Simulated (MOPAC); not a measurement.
C₃H₇Al: molecular dynamics

- system: C₃H₇Al
- method: PM6-DH2X, closed shell, dispersion DH2X, COSMO solvent (MOPAC 23.2.5)

The atoms were displaced at random from an optimised geometry.

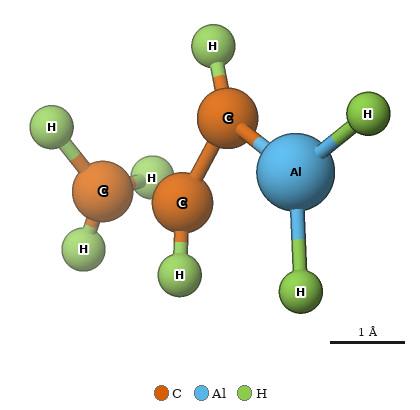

Figure 1. The structure as given in the input (ball-and-stick view, seen at a tilt). Sticks mark near contacts.

Input (calc.mop)
```
EPS=999 CYCLES=29 T-PRIORITY=2 RSOLV=0.5 DRC NSPA=12 PM6-DH2X AUX(PRECISION=6) T=10M THREADS=1
C3H7Al
CC=[CH][AlH2]
C     -0.703248 1     1.809407 1     0.253483 1
C     -0.360865 1     0.068302 1     0.043075 1
C      0.947475 1    -0.246058 1    -0.065346 1
Al     0.709523 1    -2.149939 1    -0.194769 1
H     -1.563063 1     2.002089 1     0.163420 1
H     -0.446139 1     2.318580 1    -0.741546 1
H     -0.036861 1     2.096968 1     1.145448 1
H     -1.278330 1    -0.307917 1    -0.017721 1
H      1.767515 1     0.441279 1     0.065371 1
H     -0.765500 1    -2.847364 1    -0.396718 1
H      1.858048 1    -3.173121 1    -0.411285 1
```

Command:
```bash
mopac calc.mop
```

Output
```
MOPAC v23.2.5
PM6-DH2X CALCULATION RESULTS

 *  PM6-DH2X   - CORRECT DISPERSION, HALOGEN AND HYDROGEN BOND TERMS USING PM6-DH2X
 *  EPS=999    - USE COSMO IMPLICIT SOLVATION MODEL
 *  RSOLV=  0.500
 *  NSPA=   12
 *  DRC        - DYNAMIC REACTION COORDINATE CALCULATION
 *  THREADS=1  - MULTI-THREADING NOT USED
 *  CYCLES=    - DO A MAXIMUM OF 29 STEPS
 *  AUX        - OUTPUT AUXILIARY INFORMATION
 *  T-PRIOR    - TIME TAKES PRIORITY IN DRC
EPS=999 CYCLES=29 T-PRIORITY=2 RSOLV=0.5 DRC NSPA=12 PM6-DH2X AUX(PRECISION=6) T=10M THREADS=1
 C3H7Al
 CC=[CH][AlH2]
   ATOM   CHEMICAL          X               Y               Z
  NUMBER   SYMBOL      (ANGSTROMS)     (ANGSTROMS)     (ANGSTROMS)

     1       C         -0.70324800  *   1.80940700  *   0.25348300  *
     2       C         -0.36086500  *   0.06830200  *   0.04307500  *
     3       C          0.94747500  *  -0.24605800  *  -0.06534600  *
     4      Al          0.70952300  *  -2.14993900  *  -0.19476900  *
     5       H         -1.56306300  *   2.00208900  *   0.16342000  *
     6       H         -0.44613900  *   2.31858000  *  -0.74154600  *
     7       H         -0.03686100  *   2.09696800  *   1.14544800  *
     8       H         -1.27833000  *  -0.30791700  *  -0.01772100  *
     9       H          1.76751500  *   0.44127900  *   0.06537100  *
    10       H         -0.76550000  *  -2.84736400  *  -0.39671800  *
    11       H          1.85804800  *  -3.17312100  *  -0.41128500  *

          CARTESIAN COORDINATES

    NO.       ATOM           X           Y           Z

     1         C         -0.7032      1.8094      0.2535
     2         C         -0.3609      0.0683      0.0431
     3         C          0.9475     -0.2461     -0.0653
     4        Al          0.7095     -2.1499     -0.1948
     5         H         -1.5631      2.0021      0.1634
     6         H         -0.4461      2.3186     -0.7415
     7         H         -0.0369      2.0970      1.1454
     8         H         -1.2783     -0.3079     -0.0177
     9         H          1.7675      0.4413      0.0654
    10         H         -0.7655     -2.8474     -0.3967
    11         H          1.8580     -3.1731     -0.4113

           Empirical Formula: C3 H7 Al  =    11 atoms

      MOLECULAR POINT GROUP   :   C1

      RHF CALCULATION, NO. OF DOUBLY OCCUPIED LEVELS = 11

          *********************************************
          *                                           *
          *                 WARNING                   *
          *                                           *
          *********************************************

          Dispersion parameters missing for Aluminum

          *********************************************
          *                                           *
          *              END OF WARNING               *
          *                                           *
          *********************************************

 TIME PRIORITY, INTERVAL = 2.00 FEMTOSECONDS

 FEMTOSECONDS  POINT  POTENTIAL + KINETIC  =   TOTAL     ERROR    REF%   MOVEMENT
     0.000       1   116.17366    0.00000   116.17366   0.00000     1   %  0.0000
     2.000      18    97.60724   18.56578   116.17302  -0.00063     2   %  0.2829
     4.000      18    86.13514   30.52683   116.66197   0.48837     3   %  0.9674
     6.000      51    91.40645   24.75412   116.16057  -0.01301     4   %  1.4382
     8.000      63    75.02297   41.15781   116.18077   0.00724     5   %  1.7205
    10.000      82    66.20548   50.13211   116.33759   0.16413     6   %  1.9598
    12.000     102    94.24819   21.92058   116.16877  -0.00465     7   %  2.3637
    14.000     121   102.17845   14.00618   116.18463   0.01124     8   %  2.6459
    16.000     141    83.67223   32.50290   116.17513   0.00177     9   %  2.7499
    18.000     160    87.46978   28.70345   116.17323  -0.00009    10   %  2.8023
    20.000     179    80.81747   35.36042   116.17788   0.00461    11   %  2.6370
    22.000     196    72.04020   44.13284   116.17304  -0.00017    12   %  2.2801
    24.000     216    87.94255   28.24596   116.18851   0.01534    13   %  2.0310
    26.000     228   100.91405   15.27332   116.18738   0.01424    14   %  1.9730
    28.000     246    89.62935   26.54723   116.17657   0.00346    15   %  2.1868
    30.000     265    94.90418   21.25933   116.16351  -0.00957    16   %  2.4937
    32.000     284   100.66389   15.50856   116.17245  -0.00060    17   %  2.6521
    34.000     301    80.80318   35.36911   116.17229  -0.00072    18   %  2.6111
    36.000     321    75.25535   40.91863   116.17398   0.00102    19   %  2.5900
    38.000     338    86.79627   29.38633   116.18259   0.00968    20   %  2.7742
    40.000     355    84.94011   31.23397   116.17409   0.00121    21   %  3.0907
    42.000     374    91.98446   24.21171   116.19616   0.02333    22   %  3.4673
    44.000     386   100.03916   16.15094   116.19011   0.01730    23   %  3.7266
    46.000     404    92.18283   23.98896   116.17179  -0.00099    24   %  3.7478
    48.000     423    81.35064   34.83094   116.18158   0.00885    25   %  3.5728
    50.000     443    78.81710   37.34153   116.15864  -0.01405    26   %  3.4021
    52.000     460    78.98123   37.19579   116.17701   0.00438    27   %  3.3462
    54.000     479    85.01309   31.16255   116.17563   0.00305    28   %  3.5084
    56.000     493   101.86136   14.31034   116.17170  -0.00085    29   %  3.7128

 *                    *
 * JOB ENDED NORMALLY *
 *                    *

 TOTAL JOB TIME:             7.79 SECONDS

 == MOPAC DONE ==
```

Trajectory as extended XYZ (Å, eV, eV/Å), 17 of the 29 frames kept, from step=0 to step=28
```
11
Properties=species:S:1:pos:R:3 step=0 time_fs=0.0 energy=5.03777
C    -0.7032    1.8094    0.2535
C    -0.3609    0.0683    0.0431
C     0.9475   -0.2461   -0.0653
Al    0.7095   -2.1499   -0.1948
H    -1.5631    2.0021    0.1634
H    -0.4461    2.3186   -0.7415
H    -0.0369    2.0970    1.1454
H    -1.2783   -0.3079   -0.0177
H     1.7675    0.4413    0.0654
H    -0.7655   -2.8474   -0.3967
H     1.8580   -3.1731   -0.4113
11
Properties=species:S:1:pos:R:3 step=2 time_fs=4.0 energy=3.73517
C    -0.6908    1.8016    0.2517
C    -0.3564    0.0806    0.0436
C     0.9415   -0.2459   -0.0639
Al    0.7092   -2.1512   -0.1955
H    -1.6823    2.0179    0.1826
H    -0.4277    2.3063   -0.7198
H    -0.0627    2.0938    1.1168
H    -1.3138   -0.3352   -0.0199
H     1.7699    0.4257    0.0598
H    -0.7402   -2.8260   -0.3876
H     1.8692   -3.1747   -0.4070
11
Properties=species:S:1:pos:R:3 step=4 time_fs=8.0 energy=3.25330
C    -0.6525    1.7099    0.2193
C    -0.3569    0.2174    0.0505
C     0.8851   -0.2514   -0.0493
Al    0.7174   -2.1627   -0.2035
H    -1.8814    1.9564    0.3721
H    -0.2673    2.2438   -0.6121
H    -0.1925    2.1468    1.0837
H    -1.3076   -0.4252   -0.0143
H     1.8212    0.2707   -0.0002
H    -0.7051   -2.7074   -0.3130
H     1.9493   -3.1412   -0.3473
11
Properties=species:S:1:pos:R:3 step=5 time_fs=10.0 energy=2.87094
C    -0.6598    1.6670    0.2065
C    -0.3692    0.2780    0.0540
C     0.8626   -0.2563   -0.0427
Al    0.7252   -2.1674   -0.2073
H    -1.6959    1.8709    0.4179
H    -0.2067    2.2540   -0.6252
H    -0.2127    2.1846    1.1383
H    -1.2144   -0.3920   -0.0022
H     1.8424    0.2043   -0.0266
H    -0.7730   -2.6961   -0.2857
H     1.9702   -3.1090   -0.3155
11
Properties=species:S:1:pos:R:3 step=7 time_fs=14.0 energy=4.43088
C    -0.6592    1.6251    0.1907
C    -0.3671    0.3599    0.0574
C     0.8145   -0.2645   -0.0291
Al    0.7386   -2.1785   -0.2155
H    -1.5696    1.7807    0.5003
H    -0.1529    2.2685   -0.6199
H    -0.2530    2.1752    1.1485
H    -1.1703   -0.3451    0.0268
H     1.8393    0.0796   -0.0746
H    -0.8214   -2.6723   -0.2258
H     2.0192   -3.0511   -0.2475
11
Properties=species:S:1:pos:R:3 step=9 time_fs=18.0 energy=3.79305
C    -0.6471    1.7154    0.1952
C    -0.3451    0.3180    0.0497
C     0.8025   -0.2875   -0.0216
Al    0.7444   -2.1910   -0.2228
H    -1.9015    1.8660    0.5548
H    -0.2277    2.2859   -0.5717
H    -0.2425    2.0963    1.0755
H    -1.3339   -0.3316    0.0574
H     1.7987    0.0374   -0.0975
H    -0.6980   -2.6616   -0.1760
H     2.0802   -3.0244   -0.1906
11
Properties=species:S:1:pos:R:3 step=10 time_fs=20.0 energy=3.50458
C    -0.6564    1.7719    0.2055
C    -0.3682    0.2923    0.0470
C     0.8290   -0.3152   -0.0223
Al    0.7480   -2.1976   -0.2255
H    -1.9232    1.9068    0.4975
H    -0.2868    2.3397   -0.5953
H    -0.1997    2.0879    1.0981
H    -1.3738   -0.2818    0.0708
H     1.8022    0.0658   -0.0977
H    -0.6686   -2.6969   -0.1596
H     2.0968   -3.0135   -0.1711
11
Properties=species:S:1:pos:R:3 step=12 time_fs=24.0 energy=3.81355
C    -0.6960    1.8702    0.2356
C    -0.4137    0.2412    0.0433
C     0.8659   -0.3556   -0.0276
Al    0.7599   -2.2142   -0.2292
H    -1.6454    1.9820    0.2723
H    -0.4249    2.4911   -0.6867
H    -0.0880    2.1309    1.1938
H    -1.3575   -0.1580    0.0860
H     1.8372    0.1909   -0.0758
H    -0.7191   -2.8634   -0.1446
H     2.0997   -3.0009   -0.1546
11
Properties=species:S:1:pos:R:3 step=14 time_fs=28.0 energy=3.88670
C    -0.6860    1.9265    0.2602
C    -0.4039    0.2183    0.0427
C     0.8502   -0.3452   -0.0345
Al    0.7677   -2.2379   -0.2298
H    -1.7413    2.1217    0.1260
H    -0.5046    2.5398   -0.6497
H    -0.0982    2.1845    1.1112
H    -1.4243   -0.1774    0.0824
H     1.7541    0.2571   -0.0308
H    -0.6518   -3.0079   -0.1662
H     2.1103   -3.0341   -0.1716
11
Properties=species:S:1:pos:R:3 step=16 time_fs=32.0 energy=4.36520
C    -0.6615    1.9331    0.2601
C    -0.3795    0.2382    0.0485
C     0.7935   -0.3062   -0.0425
Al    0.7736   -2.2659   -0.2273
H    -1.9293    2.2194    0.1468
H    -0.4469    2.5139   -0.5817
H    -0.1504    2.2880    1.0640
H    -1.4040   -0.2467    0.0544
H     1.6645    0.2577    0.0167
H    -0.4839   -3.0946   -0.2187
H     2.1301   -3.0823   -0.2172
11
Properties=species:S:1:pos:R:3 step=18 time_fs=36.0 energy=3.26338
C    -0.6726    1.8942    0.2379
C    -0.4334    0.3296    0.0657
C     0.7758   -0.2988   -0.0548
Al    0.7875   -2.2876   -0.2230
H    -1.6613    2.1438    0.3093
H    -0.2799    2.4844   -0.6303
H    -0.1761    2.4093    1.1729
H    -1.2698   -0.2624    0.0128
H     1.7236    0.2513    0.0492
H    -0.4807   -3.2249   -0.2843
H     2.1382   -3.0807   -0.2767
11
Properties=species:S:1:pos:R:3 step=19 time_fs=38.0 energy=3.76384
C    -0.6707    1.8626    0.2258
C    -0.4571    0.3929    0.0764
C     0.7630   -0.2957   -0.0597
Al    0.7963   -2.2963   -0.2202
H    -1.5522    2.0905    0.4186
H    -0.1789    2.4394   -0.6505
H    -0.2169    2.4101    1.1724
H    -1.2792   -0.2779   -0.0107
H     1.7519    0.2167    0.0529
H    -0.5053   -3.2795   -0.3203
H     2.1517   -3.0606   -0.3101
11
Properties=species:S:1:pos:R:3 step=21 time_fs=42.0 energy=3.98882
C    -0.6299    1.8116    0.2049
C    -0.4577    0.4705    0.0884
C     0.7143   -0.2793   -0.0599
Al    0.8075   -2.3068   -0.2156
H    -1.7577    2.1044    0.6058
H    -0.0822    2.3017   -0.6017
H    -0.2635    2.2982    1.0722
H    -1.3884   -0.2377   -0.0363
H     1.7080    0.0939    0.0282
H    -0.4556   -3.2490   -0.3669
H     2.2106   -3.0029   -0.3638
11
Properties=species:S:1:pos:R:3 step=23 time_fs=46.0 energy=3.99743
C    -0.6125    1.8135    0.2021
C    -0.4308    0.4389    0.0835
C     0.6427   -0.2692   -0.0514
Al    0.8158   -2.3056   -0.2124
H    -1.7836    2.1021    0.5604
H    -0.0845    2.2727   -0.6115
H    -0.1744    2.2283    1.1076
H    -1.4133   -0.0389   -0.0157
H     1.6659    0.0161   -0.0137
H    -0.4040   -3.1638   -0.3897
H     2.2673   -2.9062   -0.3936
11
Properties=species:S:1:pos:R:3 step=24 time_fs=48.0 energy=3.52770
C    -0.6167    1.8356    0.2114
C    -0.4392    0.4070    0.0788
C     0.6294   -0.2899   -0.0482
Al    0.8214   -2.2987   -0.2112
H    -1.6420    2.0761    0.4366
H    -0.1113    2.3246   -0.6604
H    -0.0926    2.2178    1.1691
H    -1.4295    0.0518    0.0051
H     1.6677    0.0191   -0.0355
H    -0.4452   -3.1598   -0.3999
H     2.2839   -2.8403   -0.3968
11
Properties=species:S:1:pos:R:3 step=26 time_fs=52.0 energy=3.42495
C    -0.5945    1.8952    0.2396
C    -0.5059    0.3639    0.0714
C     0.6657   -0.3821   -0.0468
Al    0.8297   -2.2775   -0.2103
H    -1.5563    2.1308    0.1688
H    -0.2227    2.4411   -0.6880
H     0.0166    2.1753    1.1594
H    -1.5689    0.0640    0.0466
H     1.6555    0.0934   -0.0705
H    -0.5280   -3.1654   -0.4009
H     2.3114   -2.7155   -0.3834
11
Properties=species:S:1:pos:R:3 step=28 time_fs=56.0 energy=4.41713
C    -0.5353    1.9363    0.2560
C    -0.5460    0.3096    0.0597
C     0.6700   -0.4397   -0.0397
Al    0.8293   -2.2580   -0.2127
H    -1.7664    2.3257    0.0239
H    -0.2966    2.5042   -0.6093
H     0.0287    2.1560    1.0509
H    -1.6126   -0.0700    0.0879
H     1.5779    0.1861   -0.0873
H    -0.4426   -3.1066   -0.3590
H     2.3503   -2.6505   -0.3521
```

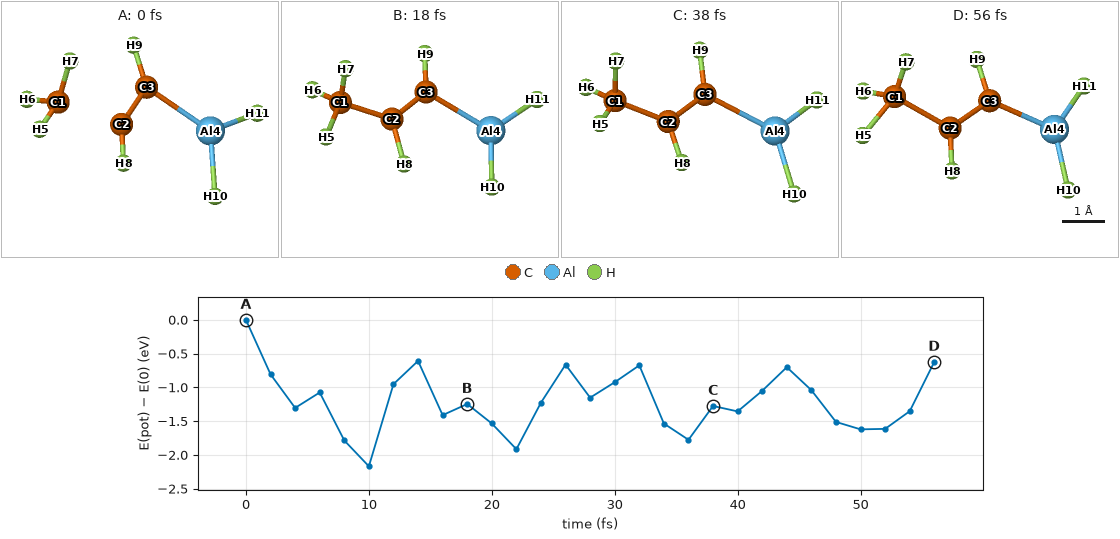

Figure 2. Frames of the molecular dynamics (ball-and-stick, seen at a tilt) above the curves, on which the letters mark them. The trajectory kept here has 29 frames over 56 fs. The potential energy ends 0.621 eV below its first value. After an unweighted best fit of the last frame on the first, the root-mean-square displacement is 0.36 Å.

Key numbers

- outcome: finished
- trajectory: 29 frames kept, 56 fs
- basis functions (step not recorded): 28
- hardware: 1 thread of Arm Neoverse N1, 98 GiB of memory available, shared host
- wall time: 8.1 s
- peak memory: 0.12 GiB

Notes

Settings chosen away from the usual ones: eps; nspa; rsolv. MOPAC's energies along a path are heats of formation. So short a trajectory is not equilibrated.
